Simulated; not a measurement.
# Bands by layer and vacuum level of TiN(100) with 1 of 4 top-layer N replaced by C, part 3 of 3

How far below the vacuum do the levels of TiN(100) with 1 of 4 top-layer N replaced by C lie, and where along the normal do they sit?

DFT, PBE, plane-wave PAW, default files, scalar-relativistic.

So far: Set-up; Relaxing the atoms; Layer-resolved bands, DOS and potential.

## (3) Layer-resolved bands, DOS and potential (continued)

Maxima picked by a test of local sharpness, so broad peaks and shoulders can be missing; peaks within 0.45 eV of a curve's cut are left out. Valence peaks, by row:

```
photon energy (eV)  binding energy (eV)  height (% of the maximum within 13 eV)  main shell  its share (%)
              21.2                10.15                                   5.238        C 2s          57.25
              21.2                 4.25                                     100        N 2p           79.1
              21.2                 0.25                                   21.16       Ti 3d          67.89
               150                 14.5                                   67.57        N 2s          85.61
               150                10.15                                   20.31        C 2s          67.27
               150                  4.2                                     100       Ti 3d          55.57
               150                 2.85                                   49.93       Ti 3d          72.21
               150                 0.25                                   46.63       Ti 3d          92.79
              1487                15.05                                   567.4        N 2s          93.38
              1487                10.15                                   80.89        C 2s          72.41
              1487                  6.1                                   79.55       Ti 4s          36.76
              1487                  4.9                                     100       Ti 3d          47.37
              1487                 0.25                                   49.62       Ti 3d          82.83
              8048                 15.1                                   586.6        N 2s          86.66
              8048                10.15                                   66.29        C 2s          55.28
              8048                  6.3                                     100       Ti 4s          83.56
              8048                  0.2                                   16.01       Ti 4s          57.84
```

The planar mean, electrostatic potential oscillates, so the rows of the table below give means over windows of 1 Å about each position, cut where the curve ends. Its maxima inside the range that stand out by 2 % of the span (Å: eV): 8.1: -2.29, 10.2: -2.44, 12.3: -2.92. Its minima: 7.1: -18.6, 9.1: -18.9, 11.3: -19.0, 13.4: -18.2.

From the Fermi level. The planar mean, electrostatic potential by z; means over each step:

```
z (Å)  planar mean, electrostatic potential (eV)
    0                                       2.68
    1                                       2.47
    2                                       2.42
    3                                       2.41
    4                                       2.37
    5                                       2.02
    6                                      -2.15
    7                                      -15.7
    8                                      -4.78
    9                                      -15.5
   10                                      -5.65
   11                                      -14.4
   12                                      -7.31
   13                                      -12.9
   14                                      -6.85
   15                                       2.39
   16                                       3.03
   17                                       3.07
   18                                       3.08
   19                                       3.07
   20                                       2.93
```

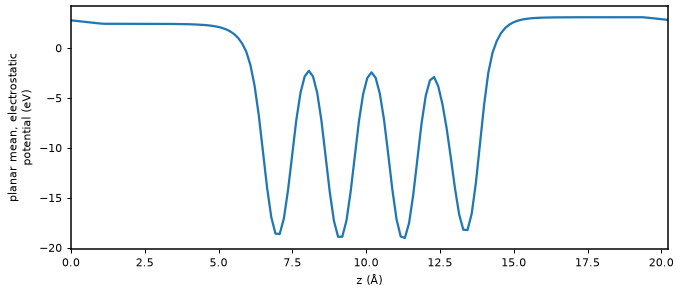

Planar mean, electrostatic potential, plotted against z.

The intensity has structure finer than the step of the table below, so its rows give means over 2 eV, whole bins alone (the curve runs from -18.7 to 1.43 eV). Peaks (eV: height): C K -2.8: 99.0; C K, E along x -2.9: 86.7; C K, E along y -2.9: 86.7; C K, E along z -2.8: 137; Ti L-alpha -15.2: 18.2, -5.0: 99.8, -0.2: 94.8.

Shapes are the site's partial DOS without matrix elements, which overweights lines from ligand s bands. The intensity by emission energy less the core level's binding energy, zero at the Fermi level; means over each step; 7 of 9 lines; values in % of the unpolarised maximum:

```
emission energy less the core level's binding energy (eV)     C K  C K, E along x  C K, E along y  C K, E along z  Ti L-alpha    N K  N K, E along x
                                                      -16  0.0955          0.0870          0.0870           0.112        8.72  0.254           0.242
                                                      -14   0.125           0.163           0.163          0.0507        8.23  0.281           0.258
                                                      -12  0.0644          0.0587          0.0587          0.0757        1.06  0.295           0.301
                                                      -10   0.251           0.101           0.101           0.551        2.47  0.716           0.746
                                                       -8   0.417           0.406           0.406           0.439        7.66   6.83            7.50
                                                       -6    4.03            4.97            4.97            2.15        51.0   56.6            59.1
                                                       -4    20.2            22.5            22.5            15.6        72.8   72.2            68.4
                                                       -2    35.0            32.2            32.2            40.6        33.9   8.42            9.37
                                                        0    2.85            2.75            2.75            2.77        44.0   3.77            3.81
```

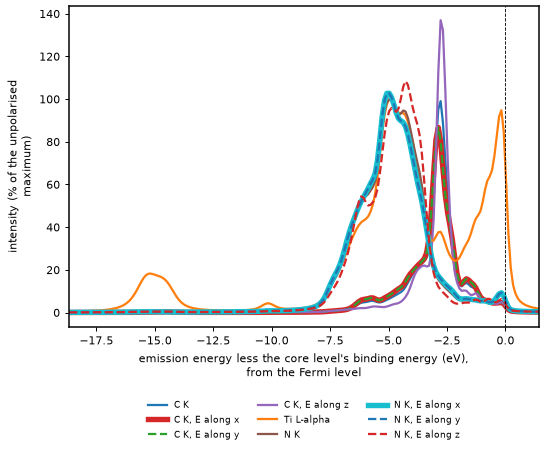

Intensity, plotted against emission energy less the core level's binding energy.

The spectra weight each projected shell by its atomic cross section (Dirac–Hartree–Slater) and angular factor, for linear light with the analyser at 0° from the polarisation. Broadening, on top of any smearing of the DOS itself: a Gaussian of 0.45 eV and a Lorentzian of 0.2 eV plus 0.03 times the binding energy (full widths), Fermi edge at 300 K. Each atom is damped by exp[−depth/(λ cos θ)], θ = 75° from the normal, λ from the universal curve. Curves are cut 10 eV under the photon energy, above any shell that the free atom's threshold puts out of reach, or at the lower edge of the window: 11.2 eV at 21.2 eV, 18.7 eV at 150 eV, 18.7 eV at 1486.7 eV and 18.7 eV at 8047.8 eV. A star in tables and legends marks shells that hold the states left over by the projection (0.7 % of the filled ones), a stand-in for orbitals that the files don't project on. Dipole terms alone, which is rough above 3 keV; no background, satellites or final-state effects.

Share of each shell in the spectrum's area (%), by photon energy:

```
shell  21.2 eV  150 eV  1486.7 eV  8047.8 eV
 C 2s      1.0     3.2        3.9        2.6
 C 2p      8.9     1.6        0.1        0.0
Ti 4s      0.2     0.9        9.1       26.3
Ti 3d     22.1    49.8       12.6        1.1
 N 2s      0.0    22.6       69.3       69.1
 N 2p     67.7    21.8        4.2        0.6
```

Cross sections used, in Mb an electron:

```
shell  21.2 eV  150 eV  1486.7 eV  8047.8 eV
 C 2s     0.58   0.084     3.1e-4     2.0e-6
 C 2p      2.7   0.024     9.8e-6     1.2e-8
Ti 4s    0.081   0.013     2.3e-4     4.7e-6
Ti 3d      2.5    0.16     9.2e-5     7.8e-8
 N 2s        -    0.12     5.8e-4     4.1e-6
 N 2p      3.1   0.053     2.8e-5     3.6e-8
```

Regions along c: top from 11.8 to 17.5 Å, middle from 8.6 to 11.8 Å.

The largest force component on a free atom is 0.022 eV/Å, so the atoms are at rest for these settings too. The starting moments died away, so the state found is non-magnetic. At the Fermi level the DOS is 20.30 states/eV a cell, and on the broadened curves Ti 3d holds 82 % of the total there.

## (4) Results

| Property | Result |
| --- | --- |
| work function | 3.08 eV (other face 2.42 eV) |
| Ti 3d centre of the filled part above −10 eV, from the plotted curve, layer 1 | -3.27 eV |
| Ti 3d centre of the filled part above −10 eV, from the plotted curve, layer 3 | -3.62 eV |

The Fermi level of TiN(100) with 1 of 4 top-layer N replaced by C lies 3.08 eV (other face 2.42 eV) below the vacuum. Only the strongest levels a point were stored, too few to count surface states. At 21.2 eV the valence spectrum has its highest listed peak within 10.8 eV at 4.2 eV (N 2p). At 1486.7 eV the valence spectrum has its highest listed peaks within 13 eV at 0.2 eV (Ti 3d), 4.9 eV (mixed, Ti 3d leading), 6.1 eV (mixed, Ti 4s leading) and 10.2 eV (C 2s), and the deeper N 2s line at 15.1 eV is higher still. The shell named is the one with most of the intensity, cross sections included, not always the one with most states there. In the main run, from 1486.7 eV towards hard X-rays the Ti 4s share grows by 17 points, as its cross section falls more slowly with photon energy than those of the shells it gains on. The slab's own atoms span 6.5 Å, so bulk bands appear as a few quantum-well levels, and states of the two faces can mix. The program warns of density or levels in the vacuum in some of these runs, so vacuum levels and energy differences can be a little off.

Measured cost of the runs behind these results (PBE, spin-polarised, Ti16CN15, 32 atoms, k-mesh 6×6×1, cutoff 420 eV), all on 4 threads of Intel Xeon at 2.80GHz (Skylake/Cascade Lake), shared host:

| run | wall time |
| --- | --- |
| relaxation of atoms | 6.5 min |
| SCF, states at listed k-points and DOS | 12 min |

[Logs are printed without paths, hosts, clocks, repeated set-up lines and the standing remarks that a program may print on its own settings, such as how far it seeks lower states.]

[Hosts, paths, dates, database ids (printed as entryN), source tags and the programs' standing remarks are cut or masked in the printed files.]

[Maps of the electrostatic potential energy from the program leave out the sawtooth potential of an applied field or a dipole correction, so their vacuum need not be flat; work functions include it.]
